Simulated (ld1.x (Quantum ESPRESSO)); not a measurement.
# Br: generating and testing an RRKJ potential

Task: generate the file, and judge it by its errors in other configurations, its logarithmic derivatives, its ghosts and its cutoff.

The numbers are computed with ld1.x (Quantum ESPRESSO) 7.5 (LDA (PW92), scalar-relativistic, spin-unpolarised reference atom).

## (1) The design

Typed settings, in words:

- element: bromine (Br, Z = 35)
- type: norm-conserving RRKJ (Kleinman–Bylander form)
- frozen core: [Ar] 3d10
- valence charge: 7
- reference configuration: 4s2 4p5
- partial waves: 4s (bound): rc 1.50 bohr; 4p (bound): rc 1.20 bohr; 4d channel at 0.25 Ry: rc 1.25 bohr
- local potential: all-electron potential smoothed inside 1.05 bohr (lloc = -2)
- core correction: not asked for

The nodes and maxima of the atom's own shells, from an earlier all-electron run, set the scale for the radii.

All-electron outer shells of the reference configuration (LDA (PW92), scalar-relativistic, ld1.x):

| shell | level (eV) | outermost node (bohr) | outermost maximum (bohr) |
| --- | --- | --- | --- |
| 3p | -173.21 | 0.21 | 0.48 |
| 3d | -67.00 | – | 0.43 |
| 4s | -20.32 | 0.67 | 1.41 |
| 4p | -8.00 | 0.70 | 1.66 |

## (2) The generation run

Contents of Br.in:

```
 &input
   title='Br', zed=35., rel=1, dft='PW', iswitch=3,
   config='[Ar] 3d10 4s2 4p5 4d-2',
   nld=3, rlderiv=1.65, eminld=-3.0, emaxld=5.0, deld=0.02
 /
 &inputp
   pseudotype=2, tm=.false., rho0=0.01, lloc=-2, rcloc=1.05,
   nlcc=.false.,
   file_pseudopw='Br.UPF', file_wfcaegen='ae.wfc', file_wfcncgen='nc.wfc', file_beta='beta', file_chi='chi'
 /
3
4S  1  0   2.00   0.00  1.50  1.50  0.0
4P  2  1   5.00   0.00  1.20  1.20  0.0
4D  3  2  -2.00   0.25  1.25  1.25  0.0
 &test
   configts(1)='4s2 4p5'
 /
```

Started as:

```bash
$ ld1.x < Br.in > Br.out
```

What the program wrote to Br.out (without the banner and most projector matrices):

```text
     Program LD1 v.7.5
     --------------------------- All-electron run ----------------------------

     Br
     scalar relativistic calculation

     atomic number is 35.00
     dft =PW   lsd =0 sic =0 latt =0  beta=0.20 tr2=1.0E-14
     Exchange-correlation= PW
                           (   1   4   0   0   0   0   0)
     mesh =1213 r(mesh) =  98.95369 a.u. xmin = -7.00 dx = 0.01250
     1 Ry =  13.60569312 eV, c = 137.03599908

     n l     nl                  e(Ry)          e(Ha)          e(eV)
     1 0     1S 1( 2.00)      -977.2323      -488.6162    -13295.9230
     2 0     2S 1( 2.00)      -127.1924       -63.5962     -1730.5412
     2 1     2P 1( 6.00)      -112.2948       -56.1474     -1527.8491
     3 0     3S 1( 2.00)       -17.4334        -8.7167      -237.1933
     3 1     3P 1( 6.00)       -12.7305        -6.3652      -173.2070
     3 2     3D 1(10.00)        -4.9243        -2.4621       -66.9981
     4 0     4S 1( 2.00)        -1.4935        -0.7467       -20.3201
     4 1     4P 1( 5.00)        -0.5882        -0.2941        -8.0025

     final scf error:  6.0E-15 reached in  28 iterations

     Etot =   -5206.230783 Ry,   -2603.115391 Ha,  -70834.378358 eV

     Ekin =    5317.037020 Ry,    2658.518510 Ha,   72341.974020 eV
     Encl =  -12560.636766 Ry,   -6280.318383 Ha, -170896.169273 eV
     Eh   =    2214.854159 Ry,    1107.427080 Ha,   30134.626002 eV
     Exc  =    -177.485196 Ry,     -88.742598 Ha,   -2414.809107 eV

     normalization and overlap integrals

     s(1S/1S) =  1.000000  <r> =   0.0428  <r2> =    0.0025  r(max) =   0.0279
     s(2S/2S) =  1.000000  <r> =   0.1898  <r2> =    0.0425  r(max) =   0.1604
     s(2P/2P) =  1.000000  <r> =   0.1656  <r2> =    0.0336  r(max) =   0.1280
     s(3S/3S) =  1.000000  <r> =   0.5526  <r2> =    0.3514  r(max) =   0.4817
     s(3P/3P) =  1.000000  <r> =   0.5649  <r2> =    0.3742  r(max) =   0.4817
     s(3D/3D) =  1.000000  <r> =   0.5909  <r2> =    0.4336  r(max) =   0.4305
     s(4S/4S) =  1.000000  <r> =   1.6697  <r2> =    3.2053  r(max) =   1.4115
     s(4P/4P) =  1.000000  <r> =   2.1027  <r2> =    5.2238  r(max) =   1.6606

     ------------------------ End of All-electron run ------------------------

     --------------------- Generating NC pseudopotential ---------------------

      Generating local potential from pseudized AE potential:
      Matching radius rcloc =   1.0500
      Enforcing V''(0)=0 (lloc=-2)

      Local pseudo, rcloc= 1.046 Estimated cut-off energy=    28.54 Ry

      Wfc   4S  rcut= 1.484  Estimated cut-off energy=       20.57 Ry
      Using 4 Bessel functions for this wfc, rho(0) = 0.010
      This function has    0 nodes for 0 < r <    1.484

      Wfc   4P  rcut= 1.215  Estimated cut-off energy=      114.06 Ry
      This function has    0 nodes for 0 < r <    1.215

      Wfc   4D  rcut= 1.246  Estimated cut-off energy=      141.11 Ry
      This function has    0 nodes for 0 < r <    1.246

     ------------------- End of pseudopotential generation -------------------

     [... the all-electron block is printed once more ...]


     Computing logarithmic derivative in   1.65024
     Computing logarithmic derivative in   1.65024
     Computing the partial wave expansion
     R is outside the sphere for l=    0 j= 0.00
     R is outside the sphere for l=    1 j= 0.00
     R is outside the sphere for l=    2 j= 0.00

     ---------------------- Testing the pseudopotential ----------------------

     Br
     scalar relativistic calculation

     atomic number is 35.00   valence charge is  7.00
     dft =PW   lsd =0 sic =0 latt =0  beta=0.20 tr2=1.0E-14
     mesh =1213 r(mesh) =  98.95369 xmin = -7.00 dx = 0.01250

     n l     nl             e AE (Ry)        e PS (Ry)    De AE-PS (Ry)
     1 0     4S   1( 2.00)       -1.49350       -1.49351        0.00001
     2 1     4P   1( 5.00)       -0.58817       -0.58817       -0.00001

     eps = 3.1E-17  iter =  4

     Etot =   -5206.230783 Ry,   -2603.115391 Ha,  -70834.378358 eV
     Etotps =   -26.834265 Ry,     -13.417132 Ha,    -365.098770 eV

     Ekin =       9.032556 Ry,       4.516278 Ha,     122.894182 eV
     Encl =     -59.082878 Ry,     -29.541439 Ha,    -803.863501 eV
     Ehrt =      22.413577 Ry,      11.206789 Ha,     304.952256 eV
     Ecxc =      -4.917591 Ry,      -2.458795 Ha,     -66.907228 eV
     Epseu=       5.720070 Ry,       2.860035 Ha,      77.825520 eV

     ---------------------- End of pseudopotential test ----------------------
```

It took 1.5 s on 1 thread of Neoverse-V1, shared host. (Generation and the later configuration tests together.)

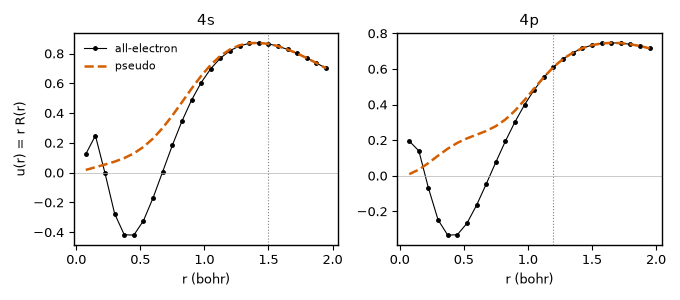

All-electron and pseudo partial waves (4s, 4p), with the matching radii dotted. The curves join 26 sampled radii, too few to resolve the innermost nodes.

[end of part 1 of 2]
